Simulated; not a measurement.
## λ, α²F and ρ(T) of AgIr in the L11 ordering

How good a conductor is AgIr in the L11 ordering when only phonons scatter, and how much computing does the answer need?

Program: an electronic-structure code. Level of theory: DFT PBE, scalar-relativistic, plane waves, PAW. Results are calculated unless marked as measured.

The structure was built from a prototype and need not be the compound's stable phase.

## 1. Set-up

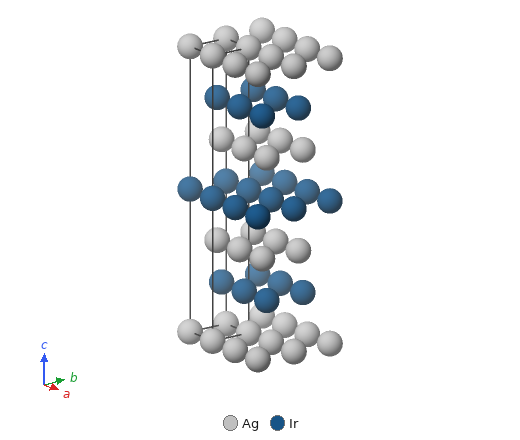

Start, viewed slightly off an axis; silver light grey, iridium blue. 3×2×1 cells are drawn. This picture shows the conventional cell, with its axes. Some periodic images of atoms are drawn too.

Coordinates:

```cif
data_structure
_symmetry_space_group_name_H-M 'R-3m:H'
_symmetry_Int_Tables_number 166
_cell_length_a 2.8065
_cell_length_b 2.8065
_cell_length_c 13.7488
_cell_angle_alpha 90.000
_cell_angle_beta 90.000
_cell_angle_gamma 120.000
_cell_volume 93.78
loop_
_atom_site_label
_atom_site_type_symbol
_atom_site_symmetry_multiplicity
_atom_site_Wyckoff_symbol
_atom_site_fract_x
_atom_site_fract_y
_atom_site_fract_z
_atom_site_occupancy
Ag1 Ag 3 a 0.00000 0.00000 0.00000 1
Ir1 Ir 3 b 0.66667 0.33333 0.83333 1
```

## 2. Relaxation

Lattice constant and positions set the bands and the force constants, so the cell is relaxed first.

File input.yaml:

```yaml
crystal:
  lattice:
    - [3.96894, 1.98447, 1.98447]
    - [1.98447, 3.96894, 1.98447]
    - [1.98447, 1.98447, 3.96894]
  atoms:
    - { symbol: Ag, position: [0.0, 0.0, 0.0] }
    - { symbol: Ir, position: [0.5, 0.5, 0.5] }
kpoints:
  mp_grid: { grid: [12, 12, 12] }
hamiltonian:
  xc: pbe
scf:
  occupations: { method: gaussian, width: 0.1 }
output:
  forces: true
  stress: true
  eigenvalues: true
  write_density: true
  write_potential: true
  elf: true
  volumetric_format: npy
relax:
  adjacent_minimum: "off"
  f_tol: 0.005
  max_steps: 80
  cell: { stress_tol: 0.05 }
```

Launch:

```sh
> dft run input.yaml --threads 4 --pin off --max-ram 8192MiB --backend cpu --events-out ev --progress --plain --runs-dir out
```

Numbers of over 12 decimals in the logs are rounded to 6 here.

What it wrote:

```text
basis.fft_grid_basis auto: the FFT boxes are laid along the combinations [[1, -1, 0], [0, 1, 0], [0, -1, 1]] of the cell's own vectors, 2.806, 4.861 and 2.806 Å long. The dense box has 20×36×20 points. Along the cell's own vectors, as sized, it would have 36×36×36, 3.24 times as many. Of the 12 symmetry operations that the crystal satisfies within crystal.symmetry.tolerance (time reversal apart; of a slab, those that [...]
Engine: dft, x86_64-unknown-linux-gnu
Pseudopotentials: kind: paw
Pseudopotential: Ag, paw, valence charge 19, recommended cutoff 420 eV (normal), Ag.paw
Pseudopotential: Ir, paw, valence charge 17, recommended cutoff 420 eV (normal), Ir.paw
Functional definition: PBE
  parameter kappa = 0.804
  parameter beta = 0.066725
  exchange = pbe_x(kappa = kappa, mu = beta*pi^2/3)
  correlation = pbe_c(beta = beta)
Crystal: 2 atoms, lattice volume = 31.260 Å³
Basis set: ecut = 420 eV, 609 PW (Γ), FFT grids on a1−a2, a2, −a2+a3, exchange–correlation on 40×72×40 points (8 copies of the dense FFT grid, shifted against one another)
Bands: 22, of which v1, the nominal top of the filled ones, is band 18 counted from 1 (17 counted from 0)
Symmetry: 12 space group operations
Space group: R-3m (ITA 166), of the structure as read, at distance tolerance 3.2e-5 Å
k-points: 189 of 1728
Non-local potential: Ag, projectors of the file, l = 0: 3, l = 1: 2, l = 2: 2, l = 3: 1
Non-local potential: Ir, projectors of the file, l = 0: 3, l = 1: 2, l = 2: 2, l = 3: 1
PAW form: soft (Blöchl's): semilocal exchange-correlation on the pseudo side does not see the compensation charge
PAW one-centre angular grid: Ag, 590 points (default); XC on 64 Gauss nodes
PAW one-centre angular grid: Ir, 590 points (default); XC on 64 Gauss nodes
Initial density: superposition of atomic densities (neutral atoms: chi_scale 0, normalization atom), corrected by the library's trained network
Initial wavefunctions: pseudopotential atomic-orbital guess
Functional: x = pbe(κ = 0.804, μ = 0.219515), c = pbe(β = 0.066725)
SCF iter   1: F=—  HF=-19525.095917 eV  |F-HF|=—  |Δ(HF+E_count)|=         —  Δρ=7.30e-3  dr2=2.73e-2  ethr=1.77e-3  ⟨swp⟩=4.2  Hψ=15390  notcnv=0
preconditioner: auto → Kerker (q_TF=auto, 2.793 Å⁻¹)  [metal: Δε(μ)=0.008 eV  Ē_g=9.551 eV  σ=0.100 eV  W_gap=0.05  n_scr=16 (ndim 8)  ℏωp=29.7 eV  f_vac=0.000  D(μ)=2.57/eV (n_scr^D=28)]
SCF iter   2: F=—  HF=-19525.092560 eV  |F-HF|=—  |Δ(HF+E_count)|=   3.36e-3  Δρ=3.75e-3  dr2=7.85e-3  ethr=7.58e-5  ⟨swp⟩=1.0  Hψ=5670  notcnv=0
SCF iter   3: F=—  HF=-19525.090946 eV  |F-HF|=—  |Δ(HF+E_count)|=   1.61e-3  Δρ=1.27e-3  dr2=1.20e-3  ethr=2.18e-5  ⟨swp⟩=1.7  Hψ=5272  notcnv=0
SCF iter   4: F=—  HF=-19525.090696 eV  |F-HF|=—  |Δ(HF+E_count)|=   2.49e-4  Δρ=5.42e-4  dr2=1.08e-4  ethr=3.34e-6  ⟨swp⟩=1.1  Hψ=4173  notcnv=0
SCF iter   5: F=—  HF=-19525.090664 eV  |F-HF|=—  |Δ(HF+E_count)|=   3.28e-5  Δρ=1.52e-4  dr2=8.00e-6  ethr=3.01e-7  ⟨swp⟩=2.1  Hψ=5875  notcnv=0
SCF iter   6: F=—  HF=-19525.090656 eV  |F-HF|=—  |Δ(HF+E_count)|=   7.80e-6  Δρ=5.63e-5  dr2=7.28e-7  ethr=2.22e-8  ⟨swp⟩=2.5  Hψ=6695  notcnv=0
SCF iter   7: F=-19525.090656 eV  HF=-19525.090656 eV  |F-HF|=1.34e-8  |Δ(HF+E_count)|=   1.71e-7  Δρ=9.54e-6  dr2=3.06e-8  ethr=2.78e-10  ⟨swp⟩=7.9  Hψ=25391  notcnv=0
SCF 1 converged in 7 iterations: F = -19525.090656 eV  dr2 = 3.06e-8
  greatest PAW one-centre occupation: 1.000 electrons in one spin orbital (limit 2), on the Ag atom at site 0 (counted from 0), in its partial waves of l = 0
relax step   1: F+E_penalty+E_count = -19525.09065565 eV  Δ(F+E_penalty+E_count) = +0.000e0 eV  max|allowed force component| = 6.311e-30 eV/Å  Δτ_max = 0.0000 Å  P = +1.390 GPa  Ω = 31.260 Å³  (7 SCF iters, dr2 threshold 1.00e-7 eV, accepted)
Crystal: 2 atoms, lattice volume = 31.719 Å³
Basis set: ecut = 420 eV, 635 PW (Γ), FFT grids on a1−a2, a2, −a2+a3, exchange–correlation on 40×72×40 points (8 copies of the dense FFT grid, shifted against one another)
Initial density: handed on by an earlier stage of this run
Initial wavefunctions: those handed on with the density
iter 1 solved again at ethr=1.33e-4 eV; its pass at ethr=3.10e-3 eV (dr2=4.79e-2 eV) is discarded
SCF iter   1: F=—  HF=-19525.149220 eV  |F-HF|=—  |Δ(HF+E_count)|=         —  Δρ=1.00e-2  dr2=4.69e-2  ethr=1.33e-4  ⟨swp⟩=1.0  Hψ=21178  notcnv=0
preconditioner: auto → Kerker (q_TF=auto, 2.786 Å⁻¹)  [metal: Δε(μ)=0.008 eV  Ē_g=9.460 eV  σ=0.100 eV  W_gap=0.05  n_scr=16 (ndim 8)  ℏωp=29.5 eV  f_vac=0.000  D(μ)=2.29/eV (n_scr^D=28)]
SCF iter   2: F=—  HF=-19525.141986 eV  |F-HF|=—  |Δ(HF+E_count)|=   7.23e-3  Δρ=3.58e-3  dr2=6.03e-3  ethr=1.30e-4  ⟨swp⟩=1.2  Hψ=4594  notcnv=0
SCF iter   3: F=—  HF=-19525.140908 eV  |F-HF|=—  |Δ(HF+E_count)|=   1.08e-3  Δρ=1.60e-3  dr2=1.49e-3  ethr=1.68e-5  ⟨swp⟩=1.0  Hψ=4162  notcnv=0
SCF iter   4: F=—  HF=-19525.140547 eV  |F-HF|=—  |Δ(HF+E_count)|=   3.61e-4  Δρ=4.18e-4  dr2=7.40e-5  ethr=4.13e-6  ⟨swp⟩=2.2  Hψ=5861  notcnv=0
SCF iter   5: F=—  HF=-19525.140519 eV  |F-HF|=—  |Δ(HF+E_count)|=   2.86e-5  Δρ=1.30e-4  dr2=5.57e-6  ethr=2.05e-7  ⟨swp⟩=2.2  Hψ=5929  notcnv=0
SCF iter   6: F=—  HF=-19525.140518 eV  |F-HF|=—  |Δ(HF+E_count)|=   8.20e-7  Δρ=3.18e-5  dr2=3.52e-7  ethr=1.55e-8  ⟨swp⟩=2.7  Hψ=7184  notcnv=0
SCF iter   7: F=-19525.140518 eV  HF=-19525.140518 eV  |F-HF|=2.96e-9  |Δ(HF+E_count)|=   6.90e-9  Δρ=6.53e-6  dr2=1.07e-8  ethr=5.56e-10  ⟨swp⟩=8.0  Hψ=24930  notcnv=0
SCF 2 converged in 7 iterations: F = -19525.140518 eV  dr2 = 1.07e-8
relax step   2: F+E_penalty+E_count = -19525.14051782 eV  Δ(F+E_penalty+E_count) = -4.986e-2 eV  max|allowed force component| = 1.178e-28 eV/Å  Δτ_max = 0.0000 Å  P = -0.164 GPa  Ω = 31.719 Å³  energy of the carried Pulay correction = -1.778e-4 eV  (7 SCF iters, dr2 threshold 2.00e-7 eV, accepted)
Crystal: 2 atoms, lattice volume = 31.647 Å³
Basis set: ecut = 420 eV, 623 PW (Γ), FFT grids on a1−a2, a2, −a2+a3, exchange–correlation on 40×72×40 points (8 copies of the dense FFT grid, shifted against one another)
iter 1 solved again at ethr=1.72e-7 eV; its pass at ethr=3.10e-3 eV (dr2=6.20e-5 eV) is discarded
SCF iter   1: F=—  HF=-19525.140615 eV  |F-HF|=—  |Δ(HF+E_count)|=         —  Δρ=3.94e-4  dr2=3.84e-5  ethr=1.72e-7  ⟨swp⟩=2.2  Hψ=19874  notcnv=0
preconditioner: auto → Kerker (q_TF=auto, 2.788 Å⁻¹)  [metal: Δε(μ)=0.002 eV  Ē_g=9.434 eV  σ=0.100 eV  W_gap=0.01  n_scr=16 (ndim 8)  ℏωp=29.5 eV  f_vac=0.000  D(μ)=2.43/eV (n_scr^D=28)]
SCF iter   2: F=—  HF=-19525.140607 eV  |F-HF|=—  |Δ(HF+E_count)|=   7.69e-6  Δρ=1.72e-4  dr2=5.20e-6  ethr=1.07e-7  ⟨swp⟩=1.1  Hψ=4197  notcnv=0
SCF iter   3: F=—  HF=-19525.140606 eV  |F-HF|=—  |Δ(HF+E_count)|=   7.21e-7  Δρ=6.38e-5  dr2=1.31e-6  ethr=1.45e-8  ⟨swp⟩=1.1  Hψ=4321  notcnv=0
SCF iter   4: F=-19525.140606 eV  HF=-19525.140606 eV  |F-HF|=6.61e-8  |Δ(HF+E_count)|=   1.69e-7  Δρ=2.24e-5  dr2=1.39e-7  ethr=5.56e-10  ⟨swp⟩=6.0  Hψ=25959  notcnv=0
SCF 3 converged in 4 iterations: F = -19525.140606 eV  dr2 = 1.39e-7
relax step   3: F+E_penalty+E_count = -19525.14060624 eV  Δ(F+E_penalty+E_count) = -8.843e-5 eV  max|allowed force component| = 3.955e-28 eV/Å  Δτ_max = 0.0000 Å  P = +0.427 GPa  Ω = 31.647 Å³  energy of the carried Pulay correction = -1.424e-4 eV  (4 SCF iters, dr2 threshold 2.00e-7 eV, accepted)
[...]
relax step   4: F+E_penalty+E_count = -19525.14066744 eV  Δ(F+E_penalty+E_count) = -6.120e-5 eV  max|allowed force component| = 1.683e-28 eV/Å  Δτ_max = 0.0000 Å  P = -0.010 GPa  Ω = 31.714 Å³  energy of the carried Pulay correction = -1.737e-4 eV  (4 SCF iters, dr2 threshold 2.00e-7 eV, accepted)
Initial wavefunctions: pseudopotential atomic-orbital guess (no wavefunctions were taken with the density)
iter 1 solved again at ethr=1.18e-8 eV; its pass at ethr=3.10e-3 eV (dr2=4.25e-6 eV) is discarded
SCF iter   1: F=—  HF=-19525.140662 eV  |F-HF|=—  |Δ(HF+E_count)|=         —  Δρ=3.37e-4  dr2=1.39e-6  ethr=1.18e-8  ⟨swp⟩=3.0  Hψ=26992  notcnv=0
preconditioner: auto → Kerker (q_TF=auto, 2.787 Å⁻¹)  [metal: Δε(μ)=0.001 eV  Ē_g=9.418 eV  σ=0.100 eV  W_gap=0.01  n_scr=16 (ndim 8)  ℏωp=29.5 eV  f_vac=0.000  D(μ)=2.45/eV (n_scr^D=28)]
SCF iter   2: F=—  HF=-19525.140722 eV  |F-HF|=—  |Δ(HF+E_count)|=   6.02e-5  Δρ=1.72e-4  dr2=3.67e-7  ethr=3.87e-9  ⟨swp⟩=1.0  Hψ=4158  notcnv=0
SCF iter   3: F=—  HF=-19525.140744 eV  |F-HF|=—  |Δ(HF+E_count)|=   2.17e-5  Δρ=6.82e-6  dr2=6.00e-9  ethr=1.02e-9  ⟨swp⟩=2.7  Hψ=7135  notcnv=0
SCF iter   4: F=—  HF=-19525.140744 eV  |F-HF|=—  |Δ(HF+E_count)|=   1.23e-8  Δρ=1.75e-6  dr2=8.74e-10  ethr=1.67e-11  ⟨swp⟩=2.0  Hψ=6847  notcnv=0
SCF iter   5: F=—  HF=-19525.140744 eV  |F-HF|=—  |Δ(HF+E_count)|=  2.36e-10  Δρ=3.60e-7  dr2=9.90e-11  ethr=2.43e-12  ⟨swp⟩=2.2  Hψ=7009  notcnv=0
SCF iter   6: F=-19525.140744 eV  HF=-19525.140744 eV  |F-HF|=7.28e-12  |Δ(HF+E_count)|=  2.18e-11  Δρ=1.17e-7  dr2=7.68e-12  ethr=1.00e-12  ⟨swp⟩=5.0  Hψ=17053  notcnv=0
SCF 5 converged in 6 iterations: F = -19525.140744 eV  dr2 = 7.68e-12
relax step   5: F+E_penalty+E_count = -19525.14074381 eV  Δ(F+E_penalty+E_count) = -7.637e-5 eV  max|allowed force component| = 2.524e-28 eV/Å  Δτ_max = 0.0000 Å  P = -0.003 GPa  Ω = 31.714 Å³  stress off target by 9.18e-3 GPa  SCF on the basis re-selected at this cell (its energy is not comparable with the rows above)  (6 SCF iters)
basis re-selected at this cell: Δ(F+E_penalty+E_count) = -7.637e-5 eV, ΔP = +0.006 GPa vs the last step (what re-selecting the basis moved, of the pressure what is left beyond the Pulay correction that the steps carried, after the strain that the cell walked since its last selection, with what the two solves' SCF thresholds leave and, on support functions, any second-order correction that the steps lacked; it is no m [...]
SCF converged after 6 iterations
Free energy (F): -19525.140744 eV
Harris-Foulkes:  -19525.140744 eV  (|F-HF|=7.28e-12)
Internal energy: -19525.128513 eV  (E = F + TS)
E sigma→0 (E₀):  -19525.134629 eV
Entropy (-TS):   -0.012231 eV (-6.115 meV/atom)
Fermi energy:    20.316333 eV
--- Per-component energies (eV) ---
  E_band       = -333.703166
  E_kinetic    = 1148.817514
  E_local      = -3310.101941  (includes V_loc(G=0)·N_el)
  E_nonlocal   = 153.186036
  E_hartree    = 1425.537912
  E_xc         = -452.120560
  E_vxc        = -534.054476  (∫ρ·V_xc dr)
  E_paw        = -13125.050255  (= ΣΔE_a)
  E_vpaw       = -642.626387  (= ΣTr[D̂ρ^β])
  E_aug_tail   = 0.000370  (compensation charges beyond the density's cutoff)
  E_ewald      = -5365.397589
  E_smearing   = -0.012231  (= −TS)
  E_closure    = -0.000000  (closes the sum)
  Σ components = -19525.140744   (vs F -19525.140744, Δ=0.00e0)
--- Forces (eV/Å), atoms counted from 1 ---
  atom   1  Ag     0.00000000    -0.00000000    -0.00000000
  atom   2  Ir     0.00000000    -0.00000000    -0.00000000
  max |Σ_I F_I| component: 8.41e-28 eV/Å
--- Stress (GPa, compression-positive) ---
       -0.003321      -0.002928      -0.002928
       -0.002928      -0.003321      -0.002928
       -0.002928      -0.002928      -0.003321
  P = ⅓ Tr σ = -0.0033 GPa (-0.033 kbar)
--- Band table (eV; the first three rows and the last of 189) ---
  k-point 0: bands = [... 14 lower, 16.6974, 18.1255, 18.1255, 19.6549, 20.6559, 20.6559, 25.0407, 35.0864]
  k-point 1: bands = [... 14 lower, 16.7165, 17.9245, 18.2904, 19.0158, 20.5836, 21.5449, 25.0779, 35.4927]
  k-point 2: bands = [... 14 lower, 16.7347, 17.5564, 18.2784, 18.8093, 20.3876, 22.8014, 25.3564, 35.1642]
  k-point 188: bands = [... 14 lower, 17.0168, 17.0168, 17.8181, 17.8181, 20.4026, 20.4026, 30.9501, 32.6420]
--- Relaxed structure (4 steps of the walk, 4 accepted, 1 SCFs on fresh bases) ---
  F+E_penalty+E_count = -19525.14074381 eV   max|allowed force component| = 2.524e-28 eV/Å   (the final SCF, on the basis selected at the relaxed cell)
  cell:  # Å, volume = 31.7142 Å³
    - [4.080971, 2.131361, 2.131361]
    - [2.131361, 4.080971, 2.131361]
    - [2.131361, 2.131361, 4.080971]
  atoms:
    - { symbol: Ag, position: [0, 0, 0] }
    - { symbol: Ir, position: [0.500000, 0.500000, 0.500000] }
```

Wall time 6.5 s (4 threads of Intel Xeon Platinum 8488C (Sapphire Rapids), shared host); peak memory 0.5 GiB; 24 s of CPU time.

Step by step:

| step | energy less that of the first step (eV) | largest force component (eV/Å) | pressure (GPa) | volume (Å³) |
| --- | --- | --- | --- | --- |
| 1 | 0.0000 | 0.0000 | 1.39 | 31.26 |
| 2 | -0.0499 | 0.0000 | -0.16 | 31.72 |
| 3 | -0.0500 | 0.0000 | 0.43 | 31.65 |
| 4 | -0.0500 | 0.0000 | -0.01 | 31.71 |
| 5* | -0.0501 | 0.0000 | 0.00 | 31.71 |

Relaxation steps marked * repeat the geometry before them on a plane-wave basis chosen anew for their cell, so energy and pressure can jump there.

The run keeps the 12 symmetry operations that it works with, so distortions that break them were not tested.

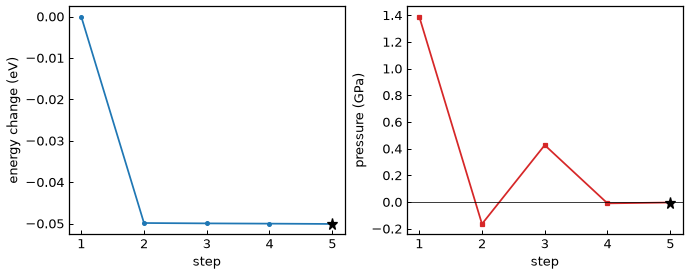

Energy and pressure along the relaxation. Stars mark steps on a basis chosen anew.

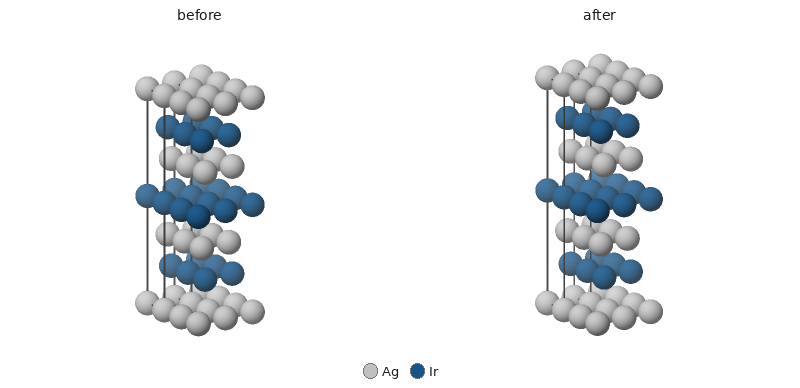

Before and after, at one scale.

| conventional cell, symmetrised | before | after | change |
| --- | --- | --- | --- |
| a (Å) | 2.806 | 2.757 | -1.8 % |
| b (Å) | 2.806 | 2.757 | -1.8 % |
| c (Å) | 13.749 | 14.452 | +5.1 % |
| volume (Å³/atom) | 15.63 | 15.86 | +1.5 % |

The relaxed structure:

```cif
data_structure
_symmetry_space_group_name_H-M 'P 1'
_symmetry_Int_Tables_number 1
_cell_length_a 5.0734
_cell_length_b 5.0734
_cell_length_c 5.0734
_cell_angle_alpha 31.534
_cell_angle_beta 31.534
_cell_angle_gamma 31.534
_cell_volume 31.71
loop_
_atom_site_label
_atom_site_type_symbol
_atom_site_fract_x
_atom_site_fract_y
_atom_site_fract_z
_atom_site_occupancy
Ag1 Ag 0.00000 0.00000 0.00000 1
Ir2 Ir 0.50000 0.50000 0.50000 1
```

This step gave:

```
pressure          : -0.003321 GPa
volume per atom   : 15.86 Å³
metallic on mesh  : yes
gap on the k-mesh : 0 eV
```

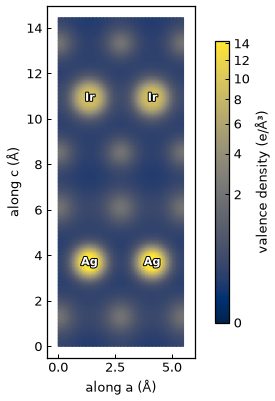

Valence density in the ac plane of the conventional cell at fractional y = 0.000, with atoms of Ag and Ir within 0.2 Å of it. It is the smooth field of the valence electrons, not physical close to the nuclei. The map starts off the cell's origin, so that atoms lie inside it. The colour scale is stretched toward low values.

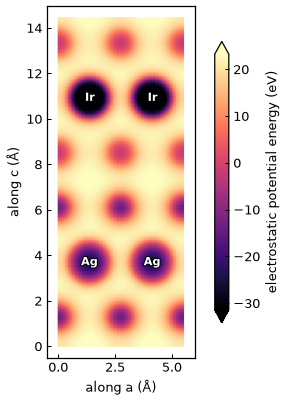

Electrostatic potential energy in the ac plane of the conventional cell at fractional y = 0.000, with atoms of Ag and Ir within 0.2 Å of it. With pseudopotentials it is smooth inside the atoms' cores, unlike the true potential. The map starts off the cell's origin, so that atoms lie inside it.

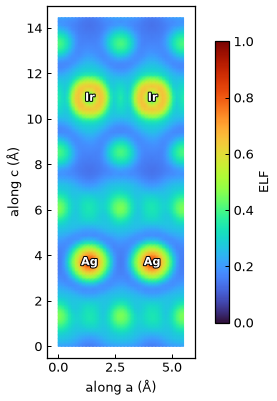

ELF in the ac plane of the conventional cell at fractional y = 0.000, with atoms of Ag and Ir within 0.2 Å of it. It is the smooth field of the valence electrons, not physical close to the nuclei. The map starts off the cell's origin, so that atoms lie inside it.

The largest force is now zero by symmetry and the largest stress component 0.0033 GPa.

## 3. Tight relaxation

No force is left; the cell is relaxed once more with another smearing and tight thresholds.

File input.yaml:

```yaml
crystal:
  lattice:
    - [4.0809708427, 2.131361128, 2.131361128]
    - [2.131361128, 4.0809708427, 2.131361128]
    - [2.131361128, 2.131361128, 4.0809708427]
  atoms:
    - { symbol: Ag, position: [0.0, 0.0, 0.0] }
    - { symbol: Ir, position: [0.5, 0.5, 0.5] }
kpoints:
  mp_grid: { grid: [12, 12, 12] }
hamiltonian:
  xc: pbe
scf:
  occupations: { method: methfessel_paxton, width: 0.2 }
output:
  forces: true
  stress: true
  eigenvalues: true
relax:
  adjacent_minimum: "off"
  f_tol: 0.001
  max_steps: 60
  cell: { stress_tol: 0.01 }
```

What it wrote:

```text
[the first part of the log is left out]
  E_hartree    = 1425.167070
  E_xc         = -452.129160
  E_vxc        = -534.066210  (∫ρ·V_xc dr)
  E_paw        = -13125.045711  (= ΣΔE_a)
  E_vpaw       = -642.618883  (= ΣTr[D̂ρ^β])
  E_aug_tail   = 0.000370  (compensation charges beyond the density's cutoff)
  E_ewald      = -5366.044429
  E_smearing   = -0.001556  (= −TS)
  E_closure    = 0.000000  (closes the sum)
  Σ components = -19525.134276   (vs F -19525.134276, Δ=0.00e0)
[...]
--- Stress (GPa, compression-positive) ---
        0.004993      -0.003180      -0.003180
       -0.003180       0.004993      -0.003180
       -0.003180      -0.003180       0.004993
  P = ⅓ Tr σ = 0.0050 GPa (0.050 kbar)
--- Band table (eV; the first three rows and the last of 189) ---
[...]
--- Relaxed structure (3 steps of the walk, 3 accepted, 1 SCFs on fresh bases) ---
[...]
cell:  # Å, volume = 31.7036 Å³
    - [4.079957, 2.130308, 2.130308]
    - [2.130308, 4.079957, 2.130308]
    - [2.130308, 2.130308, 4.079957]
  atoms:
    - { symbol: Ag, position: [0, 0, 0] }
    - { symbol: Ir, position: [0.500000, 0.500000, 0.500000] }
```

Wall time 4.9 s (4 threads); peak memory 0.5 GiB.

Little changed from the start: no atom moved by 0.005 Å and no cell edge by 0.1 %.

This step gave:

```
pressure        : 0.004993 GPa
volume per atom : 15.85 Å³
```

The largest force is now zero by symmetry and the largest stress component 0.0050 GPa, small enough for phonons.

(Part 1 of 3 ends here.)

[Logs are printed without paths, hosts, clocks, repeated set-up lines and the standing remarks that a program may print on its own settings, such as how far it seeks lower states.]

[Hosts, paths, dates, database ids (printed as entryN), source tags and the programs' standing remarks are cut or masked in the printed files.]
